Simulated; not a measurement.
**CH₂AlClO: inputs that go wrong**

Aim: try 3 inputs for CH₂AlClO as typed, read how each ends, and find what has to change.

Computed with an electronic-structure code, Gaussian basis. Level: the settings change from run to run.

### 1 The relaxed structure

An earlier PBE0-D4 in a triple-zeta def2 set relaxation fixed the geometry.

SMILES `[Cl][Al]1[CH2][O]1`, 6 atoms, charge 0, spin multiplicity 1.

Atoms are counted from 1 here; the program's logs count them from 0.

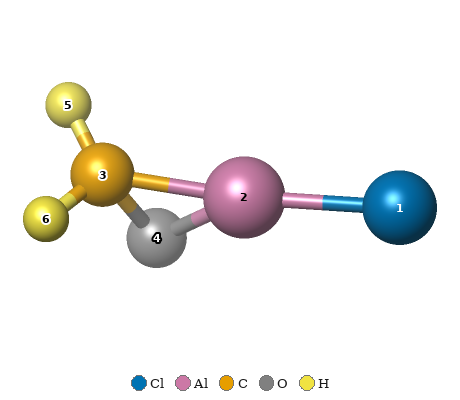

The structure; chlorine blue, aluminium pink, carbon amber, oxygen grey, hydrogen yellow; atoms are numbered from 1 in the order of the file.

### 2 Input 1

The input, in.yaml:

```yaml
crystal:
  periodic: [true, true, true]
  atoms:
    - {symbol: Cl, position_ang: [-2.120755, -2.149256, 0.446810]}
    - {symbol: Al, position_ang: [-0.682921, -0.707001, 0.103800]}
    - {symbol: C, position_ang: [0.624389, 0.630282, 0.108767]}
    - {symbol: O, position_ang: [0.141768, 0.030611, -1.178593]}
    - {symbol: H, position_ang: [1.681917, 0.437727, 0.288273]}
    - {symbol: H, position_ang: [0.397702, 1.693535, 0.184744]}
basis:
  gaussian: {orbitals: x2c-TZVPPall}
hamiltonian: {xc: {name: HSE06}}
```

The run is started by

```sh
$ dft run in.yaml --threads 2 --pin off --events-out ev --progress --plain --max-ram 4352MiB
```

What it wrote:

```text
Error: YAML parse error: error: line 2 column 3: crystal: missing field `lattice` (a structure is typed as `lattice` and `atoms`, a molecule's as `atoms` in Å alone, or read from a run's directory, `checkpoint`)
 --> <input>:2:3
  |
1 | crystal:
2 |   periodic: [true, true, true]
  |   ^ crystal: missing field `lattice` (a structure is typed as `lattice` and `atoms`, a molecule's as `atoms` in Å alone, or read from a run's directory, `checkpoint`)
3 |   atoms:
4 |     - {symbol: Cl, position_ang: [-2.120755, -2.149256, 0.446810]}
  |
```

Wall time 0.05 s (2 threads of Arm Neoverse V1, shared host).

**Diagnosis.** Refused before any calculation. The molecule is marked periodic without a cell. Fix: set periodic to false, or give a lattice.

### 3 Input 2

The input, in.yaml:

```yaml
crystal:
  periodic: [false, false, false]
  atoms:
    - {symbol: Cl, position_ang: [-2.120755, -2.149256, 0.446810]}
    - {symbol: Al, position_ang: [-0.682921, -0.707001, 0.103800]}
    - {symbol: C, position_ang: [0.624389, 0.630282, 0.108767]}
    - {symbol: O, position_ang: [0.141768, 0.030611, -1.178593]}
    - {symbol: H, position_ang: [1.681917, 0.437727, 0.288273]}
    - {symbol: H, position_ang: [0.397702, 1.693535, 0.184744]}
basis:
  gaussian: {orbitals: def2-TZVPP, point_charges: [{charge: 2.00, position_ang: [5.023, 0.294, -0.728]}]}
magnetization: {spin_polarized: true, initial_magnetization: 2}
hamiltonian: {xc: {name: r2SCANh}}
multiplicity: 3
output: {forces: true}
```

Same command.

What it wrote:

```text
Error: YAML parse error: error: line 14 column 1: unknown field `multiplicity`, expected one of crystal, accuracy, basis, kpoints, hamiltonian, magnetization, projection, total_charge, correlation, batch, efield, external_charges, scf, relax, neb, saddle, md, ramp, phonons, dielectric, real_time, elastic, magnetic_configurations, gw, evaluate, workflow, output, checkpoint, execution
  --> <input>:14:1
   |
12 | magnetization: {spin_polarized: true, initial_magnetization: 2}
13 | hamiltonian: {xc: {name: r2SCANh}}
14 | multiplicity: 3
   | ^ unknown field `multiplicity`, expected one of crystal, accuracy, basis, kpoints, hamiltonian, magnetization, projection, total_charge, correlation, batch, efield, external_charges, scf, relax, neb, saddle, md, ramp, phonons, dielectric, real_time, elastic, magnetic_configurations, gw, evaluate, workflow, output, checkpoint, execution
15 | output: {forces: true}
   |
```

Wall time 0.05 s (2 threads of Arm Neoverse V1, shared host).

**Diagnosis.** Refused before any calculation. The input holds a key that doesn't belong there. It also asks for charge 0 and multiplicity 3, another species or state than the molecule above. Fix: remove the key, or spell it as the input reference has it, and remove the point charge, and set charge and spin to those of the species named.

### 4 Input 3

The input, in.yaml:

```yaml
crystal:
  periodic: [false, false, false]
  atoms:
    - {symbol: Cl, position_ang: [-1.984791, -2.396287, 0.405617]}
    - {symbol: Al, position_ang: [-0.721857, -0.611968, 0.073837]}
    - {symbol: C, position_ang: [0.666349, 0.648537, 0.196536]}
    - {symbol: O, position_ang: [0.126126, -0.037338, -1.250252]}
    - {symbol: H, position_ang: [1.766490, 0.510336, 0.178883]}
    - {symbol: H, position_ang: [0.350284, 1.655258, 0.159220]}
basis:
  gaussian: {orbitals: aug-cc-pVTZ}
hamiltonian: {xc: {name: wB97M-V}, dispersion: rvv10}
output: {forces: true}
```

The command is unchanged.

What it wrote:

```text
Error: invalid value for `hamiltonian.dispersion`: this functional's text states its nonlocal part
```

Run time: 0.05 s. Hardware: 2 threads of Arm Neoverse V1, shared host.

**Diagnosis.** The program refused the input. The dispersion term doesn't go with the functional. Its coordinates are also moved off the relaxed structure. To mend it, leave the dispersion key out, since this functional holds its own nonlocal correlation.

### 5 How the tries ended

```
input                level    ended                                               cause    time
    1   HSE06/x2c-TZVPPall  refused      the molecule is marked periodic without a cell  0.05 s
    2   r2SCANh/def2-TZVPP  refused     the input holds a key that doesn't belong there  0.05 s
    3  wB97M-V/aug-cc-pVTZ  refused  the dispersion term doesn't go with the functional  0.05 s
```

In words: 3 refused. A refusal costs next to no computing time.
